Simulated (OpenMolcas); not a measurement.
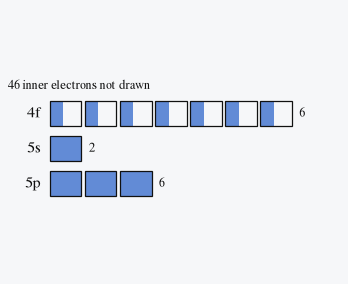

The outer shells of the leading configuration of the lowest level: a box for each of the 2l + 1 orbitals, shaded by the share of the shell that is filled, with the electron count at the right.

## Eu³⁺ complex: multiconfigurational calculation (part 1 of 2)

System: Eu³⁺ with 6 ligands (Br; octahedron, 2.845 Å), embedded in CsCaBr3 by model potentials and point charges, whose field is part of the energies.
Method: state-averaged CASSCF, active space 6 electrons in the shell 4f, basis ANO-RCC-VDZP on the metal and ANO-RCC-VDZP on the ligands, DKH2 scalar Hamiltonian, spin-orbit coupling by RASSI with atomic mean-field integrals (OpenMolcas).

**Results in brief**

```
                                 quantity                                                                 value
                                  outcome                                                             converged
      energy of the lowest spin-free term                                                  −26462.31350 hartree
    energy of the lowest spin-orbit level                                                  −26462.33071 hartree
largest spread among components of a term                                                              0.0 cm⁻¹
                                 hardware  1 thread of Arm Neoverse V1, 24 GiB of memory available, shared host
                                wall time                                                               3.2 min
                              peak memory                                                               0.6 GiB
```

**Notes**

Without dynamic correlation the splittings between terms come out too large, often by 20 to 50 %. Caveats: high states of lower spin left out of the spin-orbit mixing; covalent bonds, ligand orbitals missing from the active space; the geometry is set by hand, with no relaxation; spin-free states above about 46,000 cm⁻¹ are left out of the spin-orbit step.

**Input**
```
&GATEWAY
Basis set
Eu.ANO-RCC-VDZP.
Eu1 0.0 0.0 0.0 Angstrom
End of basis
Basis set
Br.ANO-RCC-VDZP.
L1 2.845000 0.000000 0.000000 Angstrom
L2 0.000000 2.845000 0.000000 Angstrom
L3 0.000000 0.000000 2.845000 Angstrom
End of basis
Basis set
Cs.EMB-AIMP.Sanchez-Sanz.0s.0s.ECP.CsCaBr3.
PseudoCharge
* 4 symmetry-unique lattice sites within 7.6 angstrom
End of basis
Basis set
Ca.EMB-AIMP.Sanchez-Sanz.0s.0s.ECP.CsCaBr3.
PseudoCharge
* 3 symmetry-unique lattice sites within 7.6 angstrom
End of basis
Basis set
Br.EMB-AIMP.Sanchez-Sanz.0s.0s.ECP.CsCaBr3.
PseudoCharge
* 12 symmetry-unique lattice sites within 7.6 angstrom
End of basis
Symmetry
XYZ
AngMom=0.0 0.0 0.0
AMFI
RICD
XField
1570 Angstrom 0
* Evjen-weighted lattice charges
&SEWARD
&RASSCF
FileOrb=start.orb
Symmetry=1
Spin=7
nActEl=6 0 0
Inactive=69 66
Ras2=0 7
CIRoot=7 7 1
SDav=7
CIMx=300
Iter=150 100
PrWF=0.3
OrbListing=Nothing
MaxOrb=0
LevShft=1.0
>>> COPY $Project.JobIph JOB001
&RASSCF
FileOrb=start.orb
Symmetry=1
Spin=5
nActEl=6 0 0
Inactive=69 66
Ras2=0 7
CIRoot=140 140 1
SDav=140
CIMx=300
Iter=150 100
PrWF=0.3
OrbListing=Nothing
MaxOrb=0
CIOnly
LevShft=1.0
>>> COPY $Project.JobIph JOB002
&RASSCF
FileOrb=start.orb
Symmetry=1
Spin=3
nActEl=6 0 0
Inactive=69 66
Ras2=0 7
CIRoot=162 162 1
SDav=588
CIMx=300
Iter=150 100
PrWF=0.3
OrbListing=Nothing
MaxOrb=0
CIOnly
LevShft=1.0
>>> COPY $Project.JobIph JOB003
&RASSI
NrOfJobIphs=3 7 77 3
1 2 3 4 5 6 7
1 2 3 4 5 6 7 8 9 10 11 12 13 14 15 16 17 18 19 20 21 22 23 24 25 26 27
28 29 30 31 32 33 34 35 36 37 38 39 40 41 42 43 44 45 46 47 48 49 50 51
52 53 54 55 56 57 58 59 60 61 62 63 64 65 66 67 68 69 70 71 72 73 74 75
76 77
1 2 3
IphNames
JOB001
JOB002
JOB003
EJob
SpinOrbit
DIPRint=1.0
SOCoupling=1000.0
Subsets=2
Property=9
'ANGMOM' 1 'ANGMOM' 2 'ANGMOM' 3 'MLTPL  1' 1 'MLTPL  1' 2 'MLTPL  1' 3
'AMFI' 1 'AMFI' 2 'AMFI' 3
SOProperty=3
'ANGMOM' 1 'ANGMOM' 2 'ANGMOM' 3
```

The file start.orb holds starting orbitals from an earlier step. A driver script formed the levels outside the program, from RASSI's spin-orbit matrix and the active-space energies, averaged over the components of each term or state.

Launched with:
```bash
OMP_NUM_THREADS=1 MOLCAS_MEM=2457 MOLCAS_PROJECT=a pymolcas a.inp > a.log  # once for each step of the input, in one work folder
```

**Log (extracts)**
```
--- SEWARD ---
Basis set label: EU.ANO-RCC...7S6P4D2F1G.

      Electronic valence basis set:
      ------------------
      Associated Effective Charge  63.000000 au
      Associated Actual Charge     63.000000 au
      Nuclear Model: Point charge

      Shell  nPrim  nBasis  Cartesian Spherical Contaminant
         s      25       7        X
         p      22       6        X
         d      15       4                 X
         f      11       2                 X
         g       4       1                 X
                  Relativistic Douglas-Kroll-Hess integrals:
                    - DKH order of Hamiltonian: 2
                    - DKH order of Properties : 0
                  Atomic mean-field integrals
--- RASSCF ---
Wave function specifications:
      -----------------------------

      Number of closed shell electrons         270
      Number of electrons in active shells       6
      Max number of holes in RAS1 space          0
      Max nr of electrons in RAS3 space          0
      Number of inactive orbitals              135
      Number of active orbitals                  7
      Number of secondary orbitals              88
      Spin quantum number                      3.0
      State symmetry                             1
Orbital specifications:
      -----------------------

      Symmetry species                           1   2
                                                ag  au
      Frozen orbitals                            0   0
      Inactive orbitals                         69  66
      Active orbitals                            0   7
      RAS1 orbitals                              0   0
      RAS2 orbitals                              0   7
      RAS3 orbitals                              0   0
      Secondary orbitals                        48  40
      Deleted orbitals                           0   0
      Number of basis functions                117 113
      Number of CSFs                             7
      Number of root(s) required                 7
      Iter CI   SX   CI       RASSCF       Energy    max ROT     max BLB   max BLB  Level Ln srch  Step   QN
          iter iter root      energy       change     param      element    value   shift minimum  type update
 Nr of preliminary CI iterations:   1
      Total energies have been shifted. Add               -26000.00 au
        1   1   16    0  -461.79684152    0.00E+00  -5.61E-02   11  82 2  2.55E-01*  1.25   0.00    SX    NO
        2   1   16    0  -462.15054455   -3.54E-01* -5.61E-02   64  72 1  1.62E-01*  0.82   0.00    SX    NO
        3   1   15    0  -462.26280499   -1.12E-01*  3.55E-02   64  72 1  1.02E-01*  0.79   0.00    SX    NO
        4   1   14    0  -462.29602902   -3.32E-02* -2.12E-02   64  72 1  5.85E-02*  0.72   0.00    SX    NO
        5   1   13    0  -462.30717887   -1.11E-02*  2.15E-02   64  72 1  3.44E-02*  0.72   2.13    LS   YES
        6   1   14    0  -462.31157382   -4.39E-03* -7.60E-03   11  86 1  1.70E-02*  0.71   1.11    QN   YES
        7   1   13    0  -462.31265009   -1.08E-03* -1.32E-03   10  81 2 -6.02E-03*  0.68   0.93    QN   YES
        8   1   11    0  -462.31285874   -2.09E-04*  6.20E-04    8  85 2 -1.35E-03*  0.69   1.35    QN   YES
        9   1   10    0  -462.31288704   -2.83E-05*  2.01E-04   37  81 2  3.61E-04*  0.69   1.15    QN   YES
       10   1    9    0  -462.31288922   -2.19E-06*  1.11E-04   11  82 2  2.00E-04*  0.69   1.55    LS   YES
       11   1   10    0  -462.31288946   -2.34E-07* -5.48E-05    7  84 2  1.60E-04*  0.69   0.83    QN   YES
       12   1    8    0  -462.31288974   -2.80E-07* -2.74E-05   61 105 2 -5.63E-05   0.69   1.50    LS   YES
       13   1    8    0  -462.31288977   -3.58E-08* -2.02E-05   46  71 1  4.15E-05   0.69   1.00    QN   YES
       14   1    7    0  -462.31288980   -2.53E-08* -2.45E-05   46  71 1  2.74E-05   0.69   1.59    QN   YES
       15   1    5    0  -462.31288981   -9.91E-09  -6.80E-06   28  73 1  8.84E-06   0.69   1.13    QN   YES
      Convergence after 15 iterations
       16   1    5    0  -462.31288981    6.51E-10  -6.80E-06   22  84 1  5.36E-06   0.69   1.13    QN   YES
      Natural orbitals and occupation numbers for root  1
      sym 2:   1.000000   1.000000   1.000000  -0.000000   1.000000   1.000000   1.000000
      Natural orbitals and occupation numbers for root  2
      sym 2:   0.000000   1.000000   1.000000   1.000000   1.000000   1.000000   1.000000
      Natural orbitals and occupation numbers for root  3
      sym 2:   1.000000   1.000000   1.000000   1.000000   0.000000   1.000000   1.000000
::    RASSCF root number  1 Total energy: -26462.31350222
::    RASSCF root number  2 Total energy: -26462.31350222
::    RASSCF root number  3 Total energy: -26462.31350222
::    RASSCF root number  4 Total energy: -26462.31274435
::    RASSCF root number  5 Total energy: -26462.31232588
::    RASSCF root number  6 Total energy: -26462.31232588
::    RASSCF root number  7 Total energy: -26462.31232588
--- RASSCF ---
Wave function specifications:
      -----------------------------

      Number of closed shell electrons         270
      Number of electrons in active shells       6
      Max number of holes in RAS1 space          0
      Max nr of electrons in RAS3 space          0
      Number of inactive orbitals              135
      Number of active orbitals                  7
      Number of secondary orbitals              88
      Spin quantum number                      2.0
      State symmetry                             1
Orbital specifications:
      -----------------------

      Symmetry species                           1   2
                                                ag  au
      Frozen orbitals                            0   0
      Inactive orbitals                         69  66
      Active orbitals                            0   7
      RAS1 orbitals                              0   0
      RAS2 orbitals                              0   7
      RAS3 orbitals                              0   0
      Secondary orbitals                        48  40
      Deleted orbitals                           0   0
      Number of basis functions                117 113
      Number of CSFs                           140
      Number of root(s) required               140
      Iter CI   SX   CI       RASSCF       Energy    max ROT     max BLB   max BLB  Level Ln srch  Step   QN
          iter iter root      energy       change     param      element    value   shift minimum  type update
 Nr of preliminary CI iterations:   1
        1   1    0    0-26462.09084198    0.00E+00   0.00E+00   72  79 2 -1.84E-02*  0.00   0.00    SX    NO
      Natural orbitals and occupation numbers for root  1
      sym 2:   0.770234   0.870758   0.915954   0.770117   0.918942   0.918550   0.835446
      Natural orbitals and occupation numbers for root  2
      sym 2:   0.916247   0.870707   0.835473   0.770124   0.770224   0.918395   0.918829
      Natural orbitals and occupation numbers for root  3
      sym 2:   0.770131   0.918392   0.918780   0.916305   0.770218   0.835479   0.870696
::    RASSCF root number  1 Total energy: -26462.20306723
::    RASSCF root number  2 Total energy: -26462.20306723
::    RASSCF root number  3 Total energy: -26462.20306723
::    RASSCF root number  4 Total energy: -26462.20276800
::    RASSCF root number  5 Total energy: -26462.20276800
::    RASSCF root number  6 Total energy: -26462.18766513
::    RASSCF root number  7 Total energy: -26462.18766513
::    RASSCF root number  8 Total energy: -26462.18766513
::    RASSCF root number  9 Total energy: -26462.18762177
::    RASSCF root number 10 Total energy: -26462.18762177
::    RASSCF root number 11 Total energy: -26462.18750927
::    RASSCF root number 12 Total energy: -26462.18750927
::    RASSCF root number 13 Total energy: -26462.18750927
::    RASSCF root number 14 Total energy: -26462.18693009
::    RASSCF root number 15 Total energy: -26462.18693009
::    RASSCF root number 16 Total energy: -26462.18693009
::    RASSCF root number 17 Total energy: -26462.18660233
::    RASSCF root number 18 Total energy: -26462.18660233
::    RASSCF root number 19 Total energy: -26462.18653718
::    RASSCF root number 20 Total energy: -26462.18653718
::    RASSCF root number 21 Total energy: -26462.18653718
::    RASSCF root number 22 Total energy: -26462.18645057
::    RASSCF root number 23 Total energy: -26462.18149719
::    RASSCF root number 24 Total energy: -26462.18149719
::    RASSCF root number 25 Total energy: -26462.18149719
::    RASSCF root number 26 Total energy: -26462.18148956
::    RASSCF root number 27 Total energy: -26462.18148956
::    RASSCF root number 28 Total energy: -26462.18147955
::    RASSCF root number 29 Total energy: -26462.18092091
::    RASSCF root number 30 Total energy: -26462.18092091
--- RASSCF ---
Wave function specifications:
      -----------------------------

      Number of closed shell electrons         270
      Number of electrons in active shells       6
      Max number of holes in RAS1 space          0
      Max nr of electrons in RAS3 space          0
      Number of inactive orbitals              135
      Number of active orbitals                  7
      Number of secondary orbitals              88
      Spin quantum number                      1.0
      State symmetry                             1
Orbital specifications:
      -----------------------

      Symmetry species                           1   2
                                                ag  au
      Frozen orbitals                            0   0
      Inactive orbitals                         69  66
      Active orbitals                            0   7
      RAS1 orbitals                              0   0
      RAS2 orbitals                              0   7
      RAS3 orbitals                              0   0
      Secondary orbitals                        48  40
      Deleted orbitals                           0   0
      Number of basis functions                117 113
      Number of CSFs                           588
      Number of root(s) required               162
      Iter CI   SX   CI       RASSCF       Energy    max ROT     max BLB   max BLB  Level Ln srch  Step   QN
          iter iter root      energy       change     param      element    value   shift minimum  type update
 Nr of preliminary CI iterations:   1
        1   1    0    0-26462.08334486    0.00E+00   0.00E+00   72  79 2 -1.98E-02*  0.00   0.00    SX    NO
      Natural orbitals and occupation numbers for root  1
      sym 2:   0.831388   0.810968   0.897336   0.830008   0.834044   0.899451   0.896805
      Natural orbitals and occupation numbers for root  2
      sym 2:   0.830148   0.809135   0.896452   0.836021   0.831222   0.897099   0.899924
      Natural orbitals and occupation numbers for root  3
      sym 2:   0.831418   0.809679   0.899756   0.835352   0.830041   0.897353   0.896402
::    RASSCF root number  1 Total energy: -26462.11009749
::    RASSCF root number  2 Total energy: -26462.11009749
::    RASSCF root number  3 Total energy: -26462.11009749
::    RASSCF root number  4 Total energy: -26462.10504891
::    RASSCF root number  5 Total energy: -26462.10499593
::    RASSCF root number  6 Total energy: -26462.10499593
::    RASSCF root number  7 Total energy: -26462.10499593
::    RASSCF root number  8 Total energy: -26462.10498218
::    RASSCF root number  9 Total energy: -26462.10498218
::    RASSCF root number 10 Total energy: -26462.10498218
::    RASSCF root number 11 Total energy: -26462.10488669
::    RASSCF root number 12 Total energy: -26462.10488669
::    RASSCF root number 13 Total energy: -26462.10484113
::    RASSCF root number 14 Total energy: -26462.10484113
::    RASSCF root number 15 Total energy: -26462.10484113
::    RASSCF root number 16 Total energy: -26462.10465541
::    RASSCF root number 17 Total energy: -26462.10465541
::    RASSCF root number 18 Total energy: -26462.10465541
::    RASSCF root number 19 Total energy: -26462.10425587
::    RASSCF root number 20 Total energy: -26462.10425587
::    RASSCF root number 21 Total energy: -26462.10425587
::    RASSCF root number 22 Total energy: -26462.10421949
::    RASSCF root number 23 Total energy: -26462.10421949
::    RASSCF root number 24 Total energy: -26462.10419087
::    RASSCF root number 25 Total energy: -26462.10419087
::    RASSCF root number 26 Total energy: -26462.10419087
::    RASSCF root number 27 Total energy: -26462.10063227
::    RASSCF root number 28 Total energy: -26462.10063227
::    RASSCF root number 29 Total energy: -26462.10063227
::    RASSCF root number 30 Total energy: -26462.10056237
```

(Continued in part 2.)
